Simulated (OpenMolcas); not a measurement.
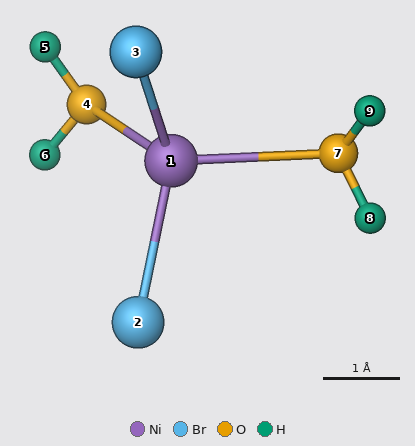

Fig. 1: The structure as given in the input (ball-and-stick view, seen at a tilt; atoms are numbered from 1 in the order of the input). Sticks mark near contacts. Bond lengths as drawn: Br–Ni 2.19 Å, H–O 0.96 Å and Ni–O 2.24 Å.

Run report: NiH$_{4}$Br$_{2}$O$_{2}$, single-point calculation (part 1 of 2)

System: NiH$_{4}$Br$_{2}$O$_{2}$ (NiBr2(H2O)2).
Method: NEVPT2/ANO-RCC-VDZP, DKH2 (OpenMolcas 26.06).

The geometry is that of the parent species in another charge or spin state. The geometry comes from this level: GFN2-xTB.

Input:
```
&GATEWAY
 Coord
 9
 angstrom
 Ni       0.424210      -0.000310       0.299730
 Br       0.121410       0.151010       2.468380
 Br       2.363110      -0.153860      -0.717470
 O       -0.475980       1.875940      -0.518590
 H        0.113760       2.351710      -1.112770
 H       -0.772640       2.488620       0.162770
 O       -0.651350      -1.874720      -0.276070
 H       -1.014340      -2.351450       0.477360
 H       -0.108180      -2.486950      -0.783340
 Basis=ANO-RCC-VDZP
 Group=NoSym
 RICD

&SEWARD

&RASSCF
 FileOrb=$CurrDir/step2.RasOrb
 Spin=1
 Nactel=14 0 0
 Inactive=52
 Ras2=8
 OrbListing=Nothing

&CASPT2
 SC-NEVPT2
```

Launched with:
```bash
export MOLCAS_MEM=1860
pymolcas step8.input > step8.log
```

What the program printed:
```
--- Start Module: gateway ---

                                              &GATEWAY

                       available to each process: 1.9 GB of memory, 1 thread

++    Symmetry information:
      ---------------------

                    Character Table for C1

                             E
                    a        1  x, y, xy, Rz, z, xz, Ry, yz, Rx, I
--

++    Basis set information:
      ----------------------

      Basis set label: NI.ANO-RCC...5S4P2D1F.

      Electronic valence basis set:
      ------------------
      Associated Effective Charge  28.000000 au
      Associated Actual Charge     28.000000 au
      Nuclear Model: Point charge

      Shell  nPrim  nBasis  Cartesian Spherical Contaminant
         s      21       5        X
         p      15       4        X
         d      10       2                 X
         f       6       1                 X

      Basis set label: BR.ANO-RCC...5S4P2D.

      Electronic valence basis set:
      ------------------
      Associated Effective Charge  35.000000 au
      Associated Actual Charge     35.000000 au
      Nuclear Model: Point charge

      Shell  nPrim  nBasis  Cartesian Spherical Contaminant
         s      20       5        X
         p      17       4        X
         d      11       2                 X

      Basis set label: O.ANO-RCC...3S2P1D.

      Electronic valence basis set:
      ------------------
      Associated Effective Charge   8.000000 au
      Associated Actual Charge      8.000000 au
      Nuclear Model: Point charge

      Shell  nPrim  nBasis  Cartesian Spherical Contaminant
         s      14       3        X
         p       9       2        X
         d       4       1                 X

      Basis set label: H.ANO-RCC...2S1P.

      Electronic valence basis set:
      ------------------
      Associated Effective Charge   1.000000 au
      Associated Actual Charge      1.000000 au
      Nuclear Model: Point charge

      Shell  nPrim  nBasis  Cartesian Spherical Contaminant
         s       8       2        X
         p       4       1        X

      Basis set label: O.ANO-RCC...3S2P1D.

      Electronic valence basis set:
      ------------------
      Associated Effective Charge   8.000000 au
      Associated Actual Charge      8.000000 au
      Nuclear Model: Point charge

      Shell  nPrim  nBasis  Cartesian Spherical Contaminant
         s      14       3        X
         p       9       2        X
         d       4       1                 X

      Basis set label: H.ANO-RCC...2S1P.

      Electronic valence basis set:
      ------------------
      Associated Effective Charge   1.000000 au
      Associated Actual Charge      1.000000 au
      Nuclear Model: Point charge

      Shell  nPrim  nBasis  Cartesian Spherical Contaminant
         s       8       2        X
         p       4       1        X
--

++    Molecular structure info:
      -------------------------

                    ************************************************
                    **** Cartesian Coordinates / bohr, angstrom ****
                    ************************************************

     Center  Label                x              y              z                     x              y              z
        1      NI1              0.801641      -0.000586       0.566408              0.424210      -0.000310       0.299730
        2      BR2              0.229432       0.285368       4.664562              0.121410       0.151010       2.468380
        3      BR3              4.465631      -0.290753      -1.355822              2.363110      -0.153860      -0.717470
        4      O4              -0.899472       3.545013      -0.979993             -0.475980       1.875940      -0.518590
        5      H5               0.214975       4.444088      -2.102831              0.113760       2.351710      -1.112770
        6      H6              -1.460078       4.702810       0.307591             -0.772640       2.488620       0.162770
        7      O7              -1.230873      -3.542707      -0.521697             -0.651350      -1.874720      -0.276070
        8      H8              -1.916825      -4.443596       0.902080             -1.014340      -2.351450       0.477360
        9      H9              -0.204431      -4.699654      -1.480298             -0.108180      -2.486950      -0.783340

                    ***************************************
                    *    InterNuclear Distances / bohr    *
                    ***************************************

               1 NI1           2 BR2           3 BR3           4 O4            5 H5            6 H6
    1 NI1      0.000000
    2 BR2      4.147778        0.000000
    3 BR3      4.147769        7.383923        0.000000
    4 O4       4.225684        6.615188        6.605957        0.000000
    5 H5       5.217675        7.943096        6.406623        1.819641        0.000000
    6 H6       5.225351        6.430509        7.925695        1.820068        2.946671        0.000000
    7 O7       4.226311        6.609382        6.612195        7.110249        8.269181        8.290284
    8 H8       5.219490        6.412939        7.942290        8.270132        9.621070        9.177080
    9 H9       5.223258        7.924518        6.423658        8.289024        9.174501        9.652955

               7 O7            8 H8            9 H9
    7 O7       0.000000
    8 H8       1.819140        0.000000
    9 H9       1.819623        2.945095        0.000000

                    *******************************************
                    *    InterNuclear Distances / angstrom    *
                    *******************************************

               1 NI1           2 BR2           3 BR3           4 O4            5 H5            6 H6
    1 NI1      0.000000
    2 BR2      2.194910        0.000000
    3 BR3      2.194905        3.907404        0.000000
    4 O4       2.236136        3.500607        3.495722        0.000000
    5 H5       2.761075        4.203305        3.390239        0.962912        0.000000
    6 H6       2.765137        3.402879        4.194097        0.963138        1.559311        0.000000
    7 O7       2.236468        3.497534        3.499023        3.762582        4.375862        4.387029
    8 H8       2.762035        3.393581        4.202879        4.376365        5.091251        4.856301
    9 H9       2.764029        4.193474        3.399253        4.386363        4.854937        5.108124

               7 O7            8 H8            9 H9
    7 O7       0.000000
    8 H8       0.962647        0.000000
    9 H9       0.962903        1.558477        0.000000

                    **************************************
                    *    Valence Bond Angles / degree    *
                    **************************************
                          Atom centers                 Phi
                      5 H5       4 O4       6 H6       108.11
                      4 O4       5 H5       6 H6        35.95
                      4 O4       6 H6       5 H5        35.94
                      8 H8       7 O7       9 H9       108.07
                      7 O7       8 H8       9 H9        35.97
                      7 O7       9 H9       8 H8        35.96
--

            Nuclear Potential Energy           1006.34153549 au

--- Stop Module: gateway /rc=_RC_ALL_IS_WELL_ ---
--- Module gateway spent 3 seconds ---

--- Start Module: seward ---

                                              &SEWARD

                       available to each process: 1.9 GB of memory, 1 thread

               SEWARD will generate:
                  Multipole Moment integrals up to order  2
                  Kinetic Energy integrals
                  Nuclear Attraction integrals (point charge)
                  One-Electron Hamiltonian integrals
                  Velocity integrals
                  Relativistic Douglas-Kroll-Hess integrals:
                    - Parametrization         : EXP
                    - DKH order of Hamiltonian: 2
                    - DKH order of Properties : 0
                         - multipole moment operators
                         - electric potential operators
                         - contact operators
                  Orbital angular momentum around (  1.5072  -0.0017   1.0625 )
                  Velocity quadrupole around (  1.5072  -0.0017   1.0625 )
                  Atomic mean-field integrals
                  RI decomposed two-electron repulsion integrals stored Cholesky style
                   - acCD auxiliary basis
                   - CD Threshold:   1.00E-04

                   Integrals are discarded if absolute value <: 1.00E-14
                   Integral cutoff threshold is set to       <: 1.00E-16

            Nuclear Potential Energy           1006.34153549 au

      Basis set specifications :
      Symmetry species         a
      Basis functions          136

--- Stop Module: seward /rc=_RC_ALL_IS_WELL_ ---
--- Module seward spent 5 seconds ---

--- Start Module: rasscf ---

                                              &RASSCF

                       available to each process: 1.9 GB of memory, 1 thread

      Header of the ONEINT file:
      --------------------------

      OrdInt status: non-squared

      Cartesian coordinates in angstrom:
      -----------------------------------------------------
      No.  Label        X            Y            Z
      -----------------------------------------------------
       1   NI1        0.42421000  -0.00031000   0.29973000
       2   BR2        0.12141000   0.15101000   2.46838000
       3   BR3        2.36311000  -0.15386000  -0.71747000
       4   O4        -0.47598000   1.87594000  -0.51859000
       5   H5         0.11376000   2.35171000  -1.11277000
       6   H6        -0.77264000   2.48862000   0.16277000
       7   O7        -0.65135000  -1.87472000  -0.27607000
       8   H8        -1.01434000  -2.35145000   0.47736000
       9   H9        -0.10818000  -2.48695000  -0.78334000
      -----------------------------------------------------
      Nuclear repulsion energy = 1006.34153549

++    Wave function specifications:
      -----------------------------

      Number of closed shell electrons         104
      Number of electrons in active shells      14
      Max number of holes in RAS1 space          0
      Max nr of electrons in RAS3 space          0
      Number of inactive orbitals               52
      Number of active orbitals                  8
      Number of secondary orbitals              76
      Spin quantum number                      0.0
      State symmetry                             1
--

++    Orbital specifications:
      -----------------------

      Symmetry species                           1
                                                 a
      Frozen orbitals                            0
      Inactive orbitals                         52
      Active orbitals                            8
      RAS1 orbitals                              0
      RAS2 orbitals                              8
      RAS3 orbitals                              0
      Secondary orbitals                        76
      Deleted orbitals                           0
      Number of basis functions                136
--

++    CI expansion specifications:
      ----------------------------

      Number of CSFs                            36
      Number of spin combinations               36
      Number of determinants                    64
      Number of root(s) required                 1
      Root chosen for geometry opt.              1
      CI root used                               1

      highest root included in the CI            1
      max. size of the explicit Hamiltonian     36
--

++    Optimization specifications:
      ----------------------------

      RASSCF algorithm: LK RI/DF
      Maximum number of macro iterations       200
      Maximum number of SX iterations          100
      Threshold for RASSCF energy            1.000E-08
      Threshold for max MO rotation          1.000E-01
      Threshold for max BLB element          1.000E-04
      Level shift parameter                  5.000E-01
      Make Quasi-Newton update
--

      The MO-coefficients are taken from the file:
      step2.RasOrb
      Title: RASSCF average (pseudo-natural) orbitals

      Total molecular charge    0.00

      ************************************************************************************************************************
      *                                            Wave function control section                                             *
      ************************************************************************************************************************

                                         RASSCF iterations: Energy and convergence statistics
                                         ----------------------------------------------------
```

The OpenMolcas run behind this (9 atoms in its input) needed 32 s of wall time on one thread of AMD EPYC 9R45 (Zen 5). The host was shared, so the time is rough.
